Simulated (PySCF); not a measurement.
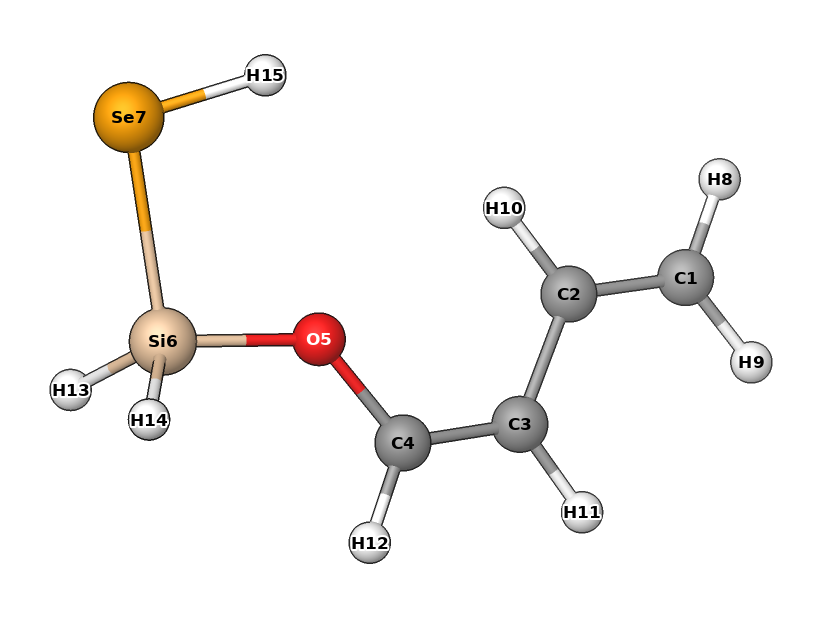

The computed structure is the end point of a GFN2-xTB optimisation. No frequency run is at hand to confirm it as a minimum. Properties computed with B3LYP/pcJ-1 (pcSseg-1 on Se) indirect spin-spin coupling, non-relativistic, gas phase (PySCF 2.14.0). Isotopes: 13C, 1H, 17O, 29Si.

Give the spin–spin coupling constants of these pairs, with the number of bonds between them: Si6/H13, Si6/H15, C3/Si6, Si6/H12.

```json
{"pair": "Si6, H13", "bonds apart": "1", "J (Hz)": "−255.5"}
{"pair": "Si6, H15", "bonds apart": "2", "J (Hz)": "3.2"}
{"pair": "C3, Si6", "bonds apart": "3", "J (Hz)": "−5.3"}
{"pair": "Si6, H12", "bonds apart": "3", "J (Hz)": "−4.3"}
```

The geometry is semi-empirical. Around Se, Si such bond lengths and angles can be off by a tenth of an ångström or more and by several degrees, and values that hang on the shape move with them.

Timing: the PySCF run behind this (15 atoms in its input) needed 3.2 min (wall time) on one thread of Arm Neoverse N1, with a peak memory of 1.2 GiB. The host was shared with other jobs.
